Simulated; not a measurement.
## Run report: InH$_{2}$BrCl$_{2}$, geometry relaxation

- system: InH$_{2}$BrCl$_{2}$
- method: RKS PBE0-D4/def2-SVP

The input holds or restrains some coordinates. It belongs to a series of runs on one base structure; here: pulled along the bonds that form and break, towards end B. Figures and captions count atoms from 1; the log counts them from 0 in places.

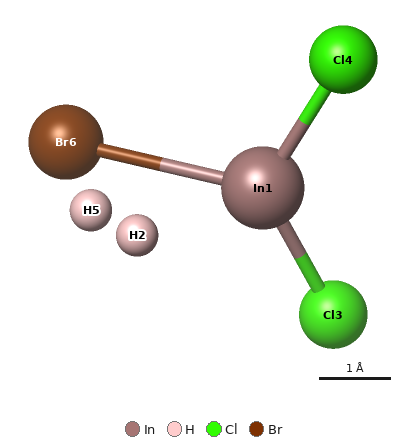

Figure 1. The input geometry (ball-and-stick view, seen at an oblique angle; atoms are numbered from 1 in the order of the input). Sticks mark near contacts.

Summary:

```json
{"quantity": "outcome", "value": "converged under the restraints of the input"}
{"quantity": "total energy", "value": "−100268.7101 eV"}
{"quantity": "mean-field energy", "value": "−100268.5551 eV"}
{"quantity": "largest force (length of the vector) at the end, held atoms and coordinates included", "value": "2.541 eV/Å"}
{"quantity": "hardware", "value": "2 threads of Intel Xeon (Granite Rapids), 12 GiB of memory available, shared host"}
{"quantity": "wall time", "value": "16 s (CPU time 30 s)"}
{"quantity": "peak memory", "value": "0.29 GiB"}
```

Input:
```yaml
crystal:
  periodic: [false, false, false]
  atoms:
    - { symbol: In, position_ang: [-0.6841, -0.2621, -0.366] }
    - { symbol: H, position_ang: [1.2072, 1.0175, -0.4243] }
    - { symbol: Cl, position_ang: [-0.4596, -2.1278, -1.6935] }
    - { symbol: Cl, position_ang: [-2.6409, 0.9227, -0.1123] }
    - { symbol: H, position_ang: [1.4827, 0.7539, 0.4738] }
    - { symbol: Br, position_ang: [1.0947, -0.3041, 2.1223] }
basis:
  gaussian: { orbitals: def2-SVP }
hamiltonian:
  xc: pbe0
  dispersion: d4
relax:
  f_tol: 0.15
  max_steps: 25
  restrain:
    - { distance: [0, 5], at: 2.62, k: 30.0 }
    - { distance: [4, 1], at: 0.62, k: 30.0 }
    - { distance: [0, 1], at: 3.03, k: 30.0 }
    - { distance: [4, 5], at: 2.81, k: 30.0 }
output:
  orbitals: {}
```

Command:
```bash
dft run input.yaml --threads 2 --pin off --max-ram 3072MiB --backend cpu --events-out ev --progress --plain --runs-dir out
```

Log:
```
The last accepted step is kept in [file] (removed where the run ends without a failure and the disk answers)
Engine: dft, x86_64-unknown-linux-gnu
Functional definition: PBE0
  parameter a = 0.25
  parameter kappa = 0.804
  parameter beta = 0.06672455060314922
  exchange = (1 - a)*pbe_x(kappa = kappa, mu = beta*pi^2/3) + a*exact_x
  correlation = pbe_c(beta = beta)
1139 factors; integrals over basis functions are off by at most 3.5e-4 eV
mean field evaluation 1: about -100265.2504 eV, gradient 2.3e1 eV
mean field evaluation 2: about -100262.4911 eV, gradient 3.8e1 eV
mean field evaluation 4: about -100266.9771 eV, gradient 1.6e0 eV
mean field evaluation 8: about -100267.0066 eV, gradient 4.9e-2 eV
mean field evaluation 16: about -100267.0066 eV, gradient 2.8e-5 eV
mean field -100267.00659673 eV, -3684.7445290119 hartree, gradient 2.8e-5 eV, S^2 0.000000; 0 other end points of the search recorded, 0 dependent functions left out
the calculation of the forces begins
reference -100267.00663124 eV, -3684.7445302800 hartree; 46, 46 occupied and 58, 58 virtual orbitals, 1139 factors
relax step   1: F+E_penalty+E_count = -100267.17672692 eV  Δ(F+E_penalty+E_count) = +0.000e0 eV  max|allowed force component| = 1.644e0 eV/Å  E_restraint = 23.04870827 eV  max|allowed force component, restraints' pulls added| = 3.155e1 eV/Å  Δτ_max = 0.0000 Å  (28 SCF iters, accepted)
  distance In 0 - Br 5 = 3.0590 Å
  distance H 4 - H 1 = 0.9757 Å
  distance In 0 - H 1 = 2.2842 Å
  distance H 4 - Br 5 = 1.9969 Å
these checks for a lower state are left out or cut short: starts, cluster_reference, orbital_swaps, neighbouring_geometries, increment
1139 factors; integrals over basis functions are off by at most 2.8e-4 eV
mean field -100267.56033853 eV, -3684.7648786475 hartree, gradient 2.4e-5 eV, S^2 0.000000; 0 other end points of the search recorded, 0 dependent functions left out
the calculation of the forces begins
reference -100267.56037274 eV, -3684.7648799046 hartree; 46, 46 occupied and 58, 58 virtual orbitals, 1139 factors
relax step   2: F+E_penalty+E_count = -100267.71520636 eV  Δ(F+E_penalty+E_count) = -5.385e-1 eV  max|allowed force component| = 2.246e0 eV/Å  E_restraint = 9.89405086 eV  max|allowed force component, restraints' pulls added| = 1.630e1 eV/Å  Δτ_max = 0.1949 Å  (36 SCF iters, accepted)
  distance In 0 - Br 5 = 2.9647 Å
  distance H 4 - H 1 = 0.7580 Å
  distance In 0 - H 1 = 2.5348 Å
  distance H 4 - Br 5 = 2.2842 Å
these checks for a lower state are left out or cut short: starts, cluster_reference, orbital_swaps, neighbouring_geometries, increment
1139 factors; integrals over basis functions are off by at most 2.2e-4 eV
mean field evaluation 32: about -100267.9358 eV, gradient 1.3e-5 eV
mean field -100267.93576447 eV, -3684.7786752965 hartree, gradient 1.3e-5 eV, S^2 0.000000; 0 other end points of the search recorded, 0 dependent functions left out
the calculation of the forces begins
reference -100267.93579811 eV, -3684.7786765326 hartree; 46, 46 occupied and 58, 58 virtual orbitals, 1139 factors
relax step   3: F+E_penalty+E_count = -100268.08840336 eV  Δ(F+E_penalty+E_count) = -3.732e-1 eV  max|allowed force component| = 4.723e0 eV/Å  E_restraint = 2.16365520 eV  max|allowed force component, restraints' pulls added| = 6.646e0 eV/Å  Δτ_max = 0.1949 Å  (30 SCF iters, accepted)
  distance In 0 - Br 5 = 2.7851 Å
  distance H 4 - H 1 = 0.6636 Å
  distance In 0 - H 1 = 2.7955 Å
  distance H 4 - Br 5 = 2.5648 Å
these checks for a lower state are left out or cut short: starts, cluster_reference, orbital_swaps, neighbouring_geometries, increment
1139 factors; integrals over basis functions are off by at most 2.3e-4 eV
mean field -100268.40734096 eV, -3684.7960054128 hartree, gradient 2.4e-5 eV, S^2 0.000000; 0 other end points of the search recorded, 0 dependent functions left out
the calculation of the forces begins
reference -100268.40737481 eV, -3684.7960066566 hartree; 46, 46 occupied and 58, 58 virtual orbitals, 1139 factors
relax step   4: F+E_penalty+E_count = -100268.56062156 eV  Δ(F+E_penalty+E_count) = -4.722e-1 eV  max|allowed force component| = 4.281e0 eV/Å  E_restraint = 0.06054510 eV  max|allowed force component, restraints' pulls added| = 2.971e0 eV/Å  Δτ_max = 0.1982 Å  (27 SCF iters, accepted)
  distance In 0 - Br 5 = 2.5783 Å
  distance H 4 - H 1 = 0.6679 Å
  distance In 0 - H 1 = 3.0277 Å
  distance H 4 - Br 5 = 2.8090 Å
these checks for a lower state are left out or cut short: starts, cluster_reference, orbital_swaps, neighbouring_geometries, increment
1139 factors; integrals over basis functions are off by at most 2.3e-4 eV
mean field -100268.59642294 eV, -3684.8029540474 hartree, gradient 7.1e-6 eV, S^2 0.000000; 0 other end points of the search recorded, 0 dependent functions left out
the calculation of the forces begins
reference -100268.59645682 eV, -3684.8029552925 hartree; 46, 46 occupied and 58, 58 virtual orbitals, 1139 factors
relax step   5: F+E_penalty+E_count = -100268.75111407 eV  Δ(F+E_penalty+E_count) = -1.905e-1 eV  max|allowed force component| = 1.190e0 eV/Å  E_restraint = 0.20858180 eV  max|allowed force component, restraints' pulls added| = 1.807e0 eV/Å  Δτ_max = 0.1954 Å  (29 SCF iters, accepted)
  distance In 0 - Br 5 = 2.5809 Å
  distance H 4 - H 1 = 0.7313 Å
  distance In 0 - H 1 = 3.0296 Å
  distance H 4 - Br 5 = 2.8099 Å
these checks for a lower state are left out or cut short: starts, cluster_reference, orbital_swaps, neighbouring_geometries, increment
1139 factors; integrals over basis functions are off by at most 2.3e-4 eV
mean field -100268.61118051 eV, -3684.8034963781 hartree, gradient 1.3e-5 eV, S^2 0.000000; 0 other end points of the search recorded, 0 dependent functions left out
the calculation of the forces begins
reference -100268.61121397 eV, -3684.8034976076 hartree; 46, 46 occupied and 58, 58 virtual orbitals, 1139 factors
relax step   6: F+E_penalty+E_count = -100268.76562687 eV  Δ(F+E_penalty+E_count) = -1.451e-2 eV  max|allowed force component| = 9.697e-1 eV/Å  E_restraint = 0.34640670 eV  max|allowed force component, restraints' pulls added| = 4.010e0 eV/Å  Δτ_max = 0.1939 Å  (28 SCF iters, rejected (line search))
  distance In 0 - Br 5 = 2.5796 Å
  distance H 4 - H 1 = 0.7652 Å
  distance In 0 - H 1 = 3.0333 Å
  distance H 4 - Br 5 = 2.8291 Å
these checks for a lower state are left out or cut short: starts, cluster_reference, orbital_swaps, neighbouring_geometries, increment
1139 factors; integrals over basis functions are off by at most 2.4e-4 eV
mean field -100268.57854648 eV, -3684.8022970996 hartree, gradient 2.5e-5 eV, S^2 0.000000; 0 other end points of the search recorded, 0 dependent functions left out
the calculation of the forces begins
reference -100268.57858012 eV, -3684.8022983359 hartree; 46, 46 occupied and 58, 58 virtual orbitals, 1139 factors
relax step   7: F+E_penalty+E_count = -100268.73372730 eV  Δ(F+E_penalty+E_count) = +1.739e-2 eV  max|allowed force component| = 1.718e0 eV/Å  E_restraint = 0.16710319 eV  max|allowed force component, restraints' pulls added| = 8.548e-1 eV/Å  Δτ_max = 0.0969 Å  (28 SCF iters, accepted)
  distance In 0 - Br 5 = 2.5797 Å
  distance H 4 - H 1 = 0.7175 Å
  distance In 0 - H 1 = 3.0279 Å
  distance H 4 - Br 5 = 2.8133 Å
these checks for a lower state are left out or cut short: starts, cluster_reference, orbital_swaps, neighbouring_geometries, increment
1139 factors; integrals over basis functions are off by at most 2.3e-4 eV
mean field evaluation 64: about -100268.5551 eV, gradient 3.8e-5 eV
mean field -100268.55507487 eV, -3684.8014345337 hartree, gradient 4.2e-6 eV, S^2 0.000000; 0 other end points of the search recorded, 0 dependent functions left out
the calculation of the forces begins
reference -100268.55510847 eV, -3684.8014357687 hartree; 46, 46 occupied and 58, 58 virtual orbitals, 1139 factors
relax step   8: F+E_penalty+E_count = -100268.71004387 eV  Δ(F+E_penalty+E_count) = +2.368e-2 eV  max|allowed force component| = 2.323e0 eV/Å  E_restraint = 0.13346912 eV  max|allowed force component, restraints' pulls added| = 2.766e-2 eV/Å  Δτ_max = 0.0928 Å  (30 SCF iters, accepted)
```

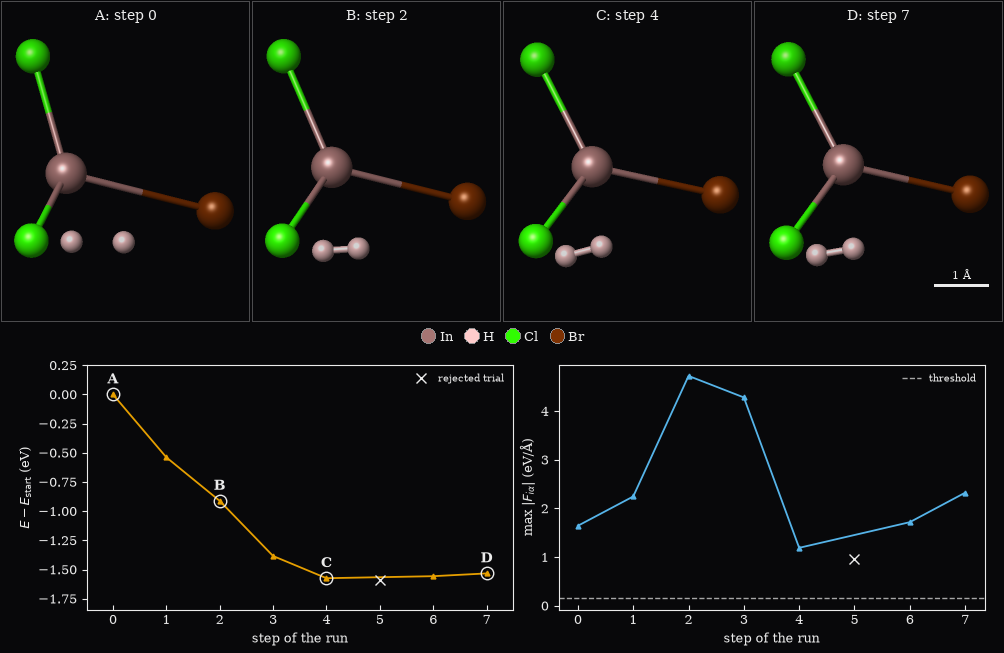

Figure 2. Frames of the restrained relaxation (ball-and-stick view, seen at a tilt) above the curves, on which the letters mark them (the first geometry is step 0 here and step 1 in the log).

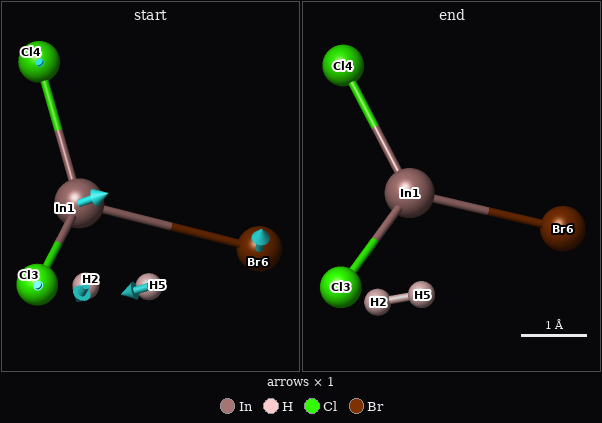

Figure 3. Before (left) and after (right) the restrained relaxation, at one scale (ball-and-stick view, seen at a tilt). The teal arrows give the displacements, at true length. The energy falls by 1.533 eV in 7 geometry steps. Largest force component: 1.6 eV/Å at the start, 2.3 eV/Å at the end. The line search rejected the trial step at point 5 (counted from 0) and went back. The largest moves after the best rigid fit, 0.54 Å, are those of In1 and Br6. Largest moves by element: In 0.54 Å, Br 0.54 Å, H 0.49 Å, Cl 0.13 Å. Among the contacts that change: In1–Br6 3.059 → 2.580 Å, H2–H5 0.976 → 0.705 Å, In1–Cl3 2.301 → 2.320 Å. New bonds form: H2–H5 (0.98 → 0.71 Å). Among the angles that change: Cl3–In1–Br6 113.7° → 119.7°, Cl3–In1–Cl4 124.3° → 120.7°. (Atoms are counted from 1 in the order of the input.)

```
  distance In 0 - Br 5 = 2.5798 Å
  distance H 4 - H 1 = 0.7051 Å
  distance In 0 - H 1 = 3.0281 Å
  distance H 4 - Br 5 = 2.8164 Å
1139 factors; integrals over basis functions are off by at most 2.3e-4 eV
mean field -100268.55507487 eV, -3684.8014345337 hartree, gradient 4.2e-6 eV, S^2 0.000000; 1 other end points of the search recorded, 0 dependent functions left out
the calculation of the forces begins
reference -100268.55510847 eV, -3684.8014357687 hartree; 46, 46 occupied and 58, 58 virtual orbitals, 1139 factors
Total energy: -100268.71007748 eV, -3684.8071307746 hartree
Atom 0 at    -0.798185    -0.558299     0.065739 Å, force     0.743809     0.016821     0.992758 eV/Å
Atom 1 at     1.522205     1.276924    -0.580257 Å, force    -0.092942     1.025219    -2.323273 eV/Å
Atom 2 at    -0.364709    -2.044305    -1.662831 Å, force    -0.005783     0.000539     0.001838 eV/Å
Atom 3 at    -2.549123     0.957441    -0.084009 Å, force     0.003306    -0.003319    -0.003635 eV/Å
Atom 4 at     1.538505     0.987234     0.062363 Å, force     0.091602    -0.957059     2.190267 eV/Å
Atom 5 at     0.651307    -0.618896     2.198995 Å, force    -0.739993    -0.082201    -0.857954 eV/Å
Dipole moment:     0.021005     0.039237    -0.054360 e Å
```

Trajectory as extended XYZ (Å, eV, eV/Å), 8 frames, from step=1 to step=8:
```
6
Properties=species:S:1:pos:R:3:forces:R:3 step=1 energy=-100267.17673
In   -0.6841   -0.2621   -0.3660    1.5508   0.2043   1.6436
H     1.2072    1.0175   -0.4243    0.2310  -0.3925   1.1208
Cl   -0.4596   -2.1278   -1.6935    0.1189  -0.1305  -0.1657
Cl   -2.6409    0.9227   -0.1123   -0.0950   0.2126   0.0104
H     1.4827    0.7539    0.4738   -0.9056   0.2004  -1.5890
Br    1.0947   -0.3041    2.1223   -0.9000  -0.0942  -1.0201
6
Properties=species:S:1:pos:R:3:forces:R:3 step=2 energy=-100267.71521
In   -0.7325   -0.3482   -0.2576    1.3850  -0.3002   2.2458
H     1.3463    1.0956   -0.3962   -0.0387   0.5045  -1.0681
Cl   -0.4589   -2.1301   -1.6941    0.1150  -0.0220  -0.1942
Cl   -2.6431    0.9244   -0.1109   -0.1070   0.2571  -0.0674
H     1.4986    0.8476    0.3036    0.0661  -0.1065   0.3077
Br    0.9896   -0.3892    2.1553   -1.4204  -0.3329  -1.2238
6
Properties=species:S:1:pos:R:3:forces:R:3 step=3 energy=-100268.08840
In   -0.7741   -0.4558   -0.1005    1.1205  -0.2602   1.7757
H     1.4609    1.1898   -0.4343   -0.7271   1.8741  -4.7233
Cl   -0.4569   -2.1263   -1.6958    0.0301   0.2000   0.0875
Cl   -2.6419    0.9279   -0.1133    0.1368   0.0110  -0.0395
H     1.5688    0.9558    0.1772    0.7821  -1.6351   4.3173
Br    0.8431   -0.4913    2.1666   -1.3424  -0.1898  -1.4177
6
Properties=species:S:1:pos:R:3:forces:R:3 step=4 energy=-100268.56062
In   -0.8011   -0.5493    0.0402    0.5707  -0.0701   0.8605
H     1.5426    1.2850   -0.5156   -0.7436   1.6489  -4.2809
Cl   -0.4574   -2.1035   -1.6691    0.0042   0.1585   0.1484
Cl   -2.6149    0.9129   -0.1087    0.1828  -0.0906   0.0153
H     1.6552    1.0512    0.0998    0.7460  -1.5569   4.1015
Br    0.6755   -0.5962    2.1533   -0.7601  -0.0898  -0.8448
6
Properties=species:S:1:pos:R:3:forces:R:3 step=5 energy=-100268.75111
In   -0.7511   -0.5243    0.0530    0.5767  -0.1028   0.9829
H     1.5662    1.3240   -0.5735    0.0590   0.6157  -1.1903
Cl   -0.4050   -2.0654   -1.6529    0.0368   0.0536   0.0322
Cl   -2.5520    0.9386   -0.0976    0.0778   0.0059   0.0067
H     1.4851    0.9645    0.0581   -0.0478  -0.5487   1.0780
Br    0.6569   -0.6373    2.2130   -0.7024  -0.0238  -0.9094
6
Properties=species:S:1:pos:R:3:forces:R:3 step=6 energy=-100268.76563 accepted=F
In   -0.8343   -0.5931    0.0653    0.8223   0.0921   0.9697
H     1.4643    1.2744   -0.5904    0.0437   0.0395  -0.0281
Cl   -0.3875   -2.0724   -1.6659   -0.0274  -0.0058   0.0110
Cl   -2.5470    0.9653   -0.0970   -0.0047  -0.0314  -0.0014
H     1.6519    1.0453    0.1152   -0.0648   0.0276  -0.1328
Br    0.6528   -0.6194    2.1729   -0.7691  -0.1221  -0.8185
6
Properties=species:S:1:pos:R:3:forces:R:3 step=7 energy=-100268.73373
In   -0.7851   -0.5344    0.0697    0.6615  -0.0410   0.9032
H     1.5451    1.2815   -0.5945    0.1159   0.8985  -1.7177
Cl   -0.3169   -2.0252   -1.6573   -0.0464   0.0915   0.0842
Cl   -2.5548    0.9718   -0.0637    0.0896  -0.0741  -0.0108
H     1.4703    0.9341    0.0288   -0.0993  -0.8249   1.6083
Br    0.6414   -0.6276    2.2171   -0.7213  -0.0499  -0.8672
6
Properties=species:S:1:pos:R:3:forces:R:3 step=8 energy=-100268.71004
In   -0.7982   -0.5583    0.0657    0.7438   0.0168   0.9928
H     1.5222    1.2769   -0.5803   -0.0929   1.0252  -2.3233
Cl   -0.3647   -2.0443   -1.6628   -0.0058   0.0005   0.0018
Cl   -2.5491    0.9574   -0.0840    0.0033  -0.0033  -0.0036
H     1.5385    0.9872    0.0624    0.0916  -0.9571   2.1903
Br    0.6513   -0.6189    2.1990   -0.7400  -0.0822  -0.8580
```

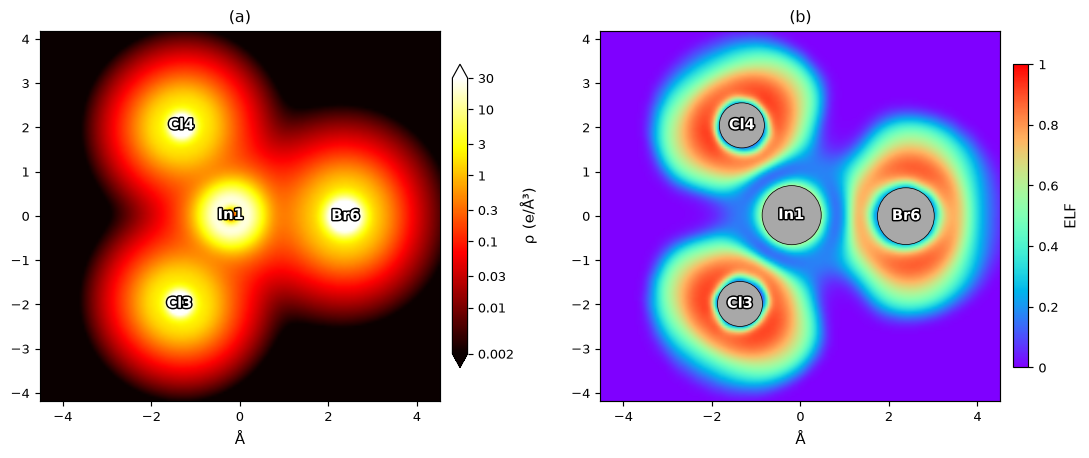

Figure 4. (a) electron density; (b) electron localisation function on the plane of atoms Cl3, In1 and Br6. Grey discs, where drawn, cover atomic cores. Atoms in the plane: In, Cl and Br.

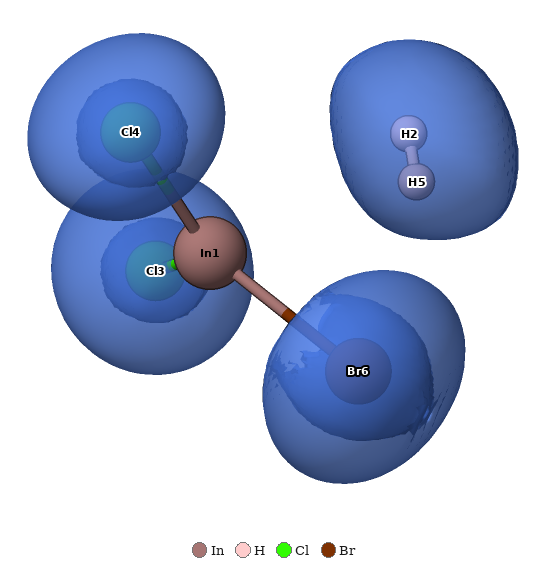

Figure 5. Isosurface of the electron localisation function at 0.75 (blue), seen from the side. Core shells and regions of very low density are left out. Along the contacts the grid gives the following. In1···H5 (2.80 Å): the ELF is only about 0.05 between them; a non-bonded, intermolecular contact. In–Cl (2.32 Å): the ELF peaks at about 0.80 in the valence shell of Cl, 0.8 Å from its nucleus, and drops to about 0.15 between the two atoms.
